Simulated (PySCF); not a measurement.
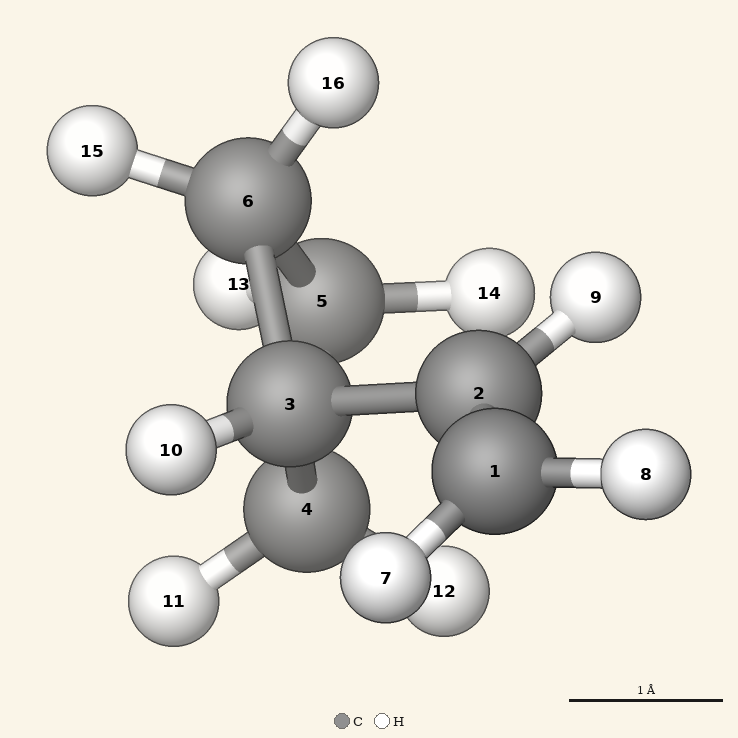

The atoms are numbered. Geometry: a frame of a GFN2-xTB molecular-dynamics simulation, not a minimum.

Give the bond lengths.

```json
{"bond": "C1–C2", "length (Å)": "1.310", "order": "double"}
{"bond": "C1–H7", "length (Å)": "1.077", "order": "single"}
{"bond": "C1–H8", "length (Å)": "1.138", "order": "single"}
{"bond": "C2–C3", "length (Å)": "1.525", "order": "single"}
{"bond": "C2–H9", "length (Å)": "1.080", "order": "single"}
{"bond": "C3–C4", "length (Å)": "1.463", "order": "single"}
{"bond": "C3–C6", "length (Å)": "1.569", "order": "single"}
{"bond": "C3–H10", "length (Å)": "1.034", "order": "single"}
{"bond": "C4–C5", "length (Å)": "1.546", "order": "single"}
{"bond": "C4–H11", "length (Å)": "1.096", "order": "single"}
{"bond": "C4–H12", "length (Å)": "1.089", "order": "single"}
{"bond": "C5–C6", "length (Å)": "1.474", "order": "single"}
{"bond": "C5–H13", "length (Å)": "1.139", "order": "single"}
{"bond": "C5–H14", "length (Å)": "1.137", "order": "single"}
{"bond": "C6–H15", "length (Å)": "1.075", "order": "single"}
{"bond": "C6–H16", "length (Å)": "1.064", "order": "single"}
```

The PBE0/pcSseg-1 NMR shielding run behind this (16 atoms in its input) needed 43 s of wall time on one thread (processor not recorded).
